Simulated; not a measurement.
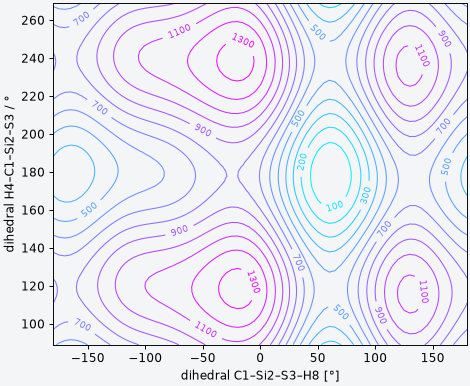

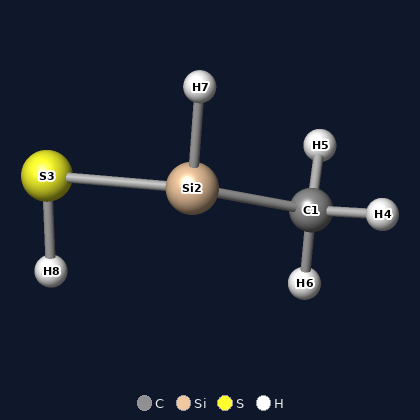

Energy landscape of CH₅SSi, SMILES C[SiH]S, spin multiplicity 2. 
- The first coordinate is: dihedral C1–Si2–S3–H8; the second: dihedral H4–C1–Si2–S3.
- Nothing is relaxed (all other coordinates rigid).
- The grid has 18 × 17 points.
- All energies are given in cm⁻¹ relative to the relaxed molecule at the same level.
- Method: UHF/def2-TZVP.

In the figure: contour lines labelled in cm⁻¹. Between grid points the surface is interpolated. The second picture is the structure at the lowest point.

Q: Summarise what can be read from the map.

A: The lowest grid point is at dihedral C1–Si2–S3–H8 = 60°, dihedral H4–C1–Si2–S3 = 179.0°, 1 cm⁻¹ from the relaxed molecule at the same level. The energy also falls towards the edge at dihedral C1–Si2–S3–H8 = 60°, dihedral H4–C1–Si2–S3 = 269.0° (266 cm⁻¹ above the lowest) and dihedral C1–Si2–S3–H8 = 60°, dihedral H4–C1–Si2–S3 = 89.0° (272 cm⁻¹ above the lowest), where a further well may lie outside the range. A higher local minimum lies near dihedral C1–Si2–S3–H8 = −160°, dihedral H4–C1–Si2–S3 = 179.0° (340 cm⁻¹ above the lowest at that grid point). The highest grid point, dihedral C1–Si2–S3–H8 = −20°, dihedral H4–C1–Si2–S3 = 235.2°, lies 1337 cm⁻¹ above the lowest. On the interpolated surface the easiest way out of the lowest well to the well at about dihedral C1–Si2–S3–H8 = −165°, dihedral H4–C1–Si2–S3 = 180° passes a barrier of about 640 cm⁻¹. Round the minimum the contours are nearly round: the two directions are equally stiff and uncoupled.

Grid values (cm⁻¹):

| dihedral H4–C1–Si2–S3 ↓, dihedral C1–Si2–S3–H8 → | −180 | −140 | −100 | −60 | −20 | 20 | 60 | 100 | 140 |
| --- | --- | --- | --- | --- | --- | --- | --- | --- | --- |
| 269.0 | 578 | 695 | 862 | 942 | 1067 | 692 | 266 | 623 | 833 |
| 246.5 | 786 | 905 | 1102 | 1189 | 1321 | 960 | 515 | 884 | 1075 |
| 224.0 | 749 | 824 | 1022 | 1138 | 1265 | 922 | 463 | 852 | 1067 |
| 201.5 | 513 | 551 | 720 | 853 | 971 | 622 | 171 | 565 | 819 |
| 179.0 | 369 | 421 | 567 | 683 | 801 | 435 | 1 | 377 | 638 |
| 156.5 | 492 | 589 | 744 | 832 | 959 | 583 | 155 | 512 | 743 |
| 134.0 | 735 | 850 | 1033 | 1117 | 1257 | 890 | 444 | 804 | 1008 |
| 111.5 | 801 | 884 | 1073 | 1181 | 1323 | 981 | 512 | 890 | 1105 |
| 89.0 | 612 | 650 | 815 | 945 | 1076 | 739 | 273 | 662 | 915 |

The table holds every second grid line.

The input of one point:

```yaml
crystal:
  periodic: [false, false, false]
  atoms:
    - { symbol: C, position_ang: [-0.587116, 0.80931, -0.468818] }
    - { symbol: Si, position_ang: [0.990712, -0.122283, -0.044385] }
    - { symbol: S, position_ang: [0.634592, -1.914901, 1.091115] }
    - { symbol: H, position_ang: [-0.350215, 1.710991, -1.024456] }
    - { symbol: H, position_ang: [-1.115375, 1.090418, 0.436755] }
    - { symbol: H, position_ang: [-1.24919, 0.20233, -1.07606] }
    - { symbol: H, position_ang: [1.872957, 0.685394, 0.82373] }
    - { symbol: H, position_ang: [-0.131631, -2.523376, 0.19108] }
magnetization:
  spin_polarized: true
  initial_magnetization: 1
basis:
  gaussian: { orbitals: def2-TZVP }
hamiltonian:
  xc: hf
output:
  forces: true
```

Time for the 306 points that were run: 33 min on 1 thread of Arm Neoverse N1 (shared host).
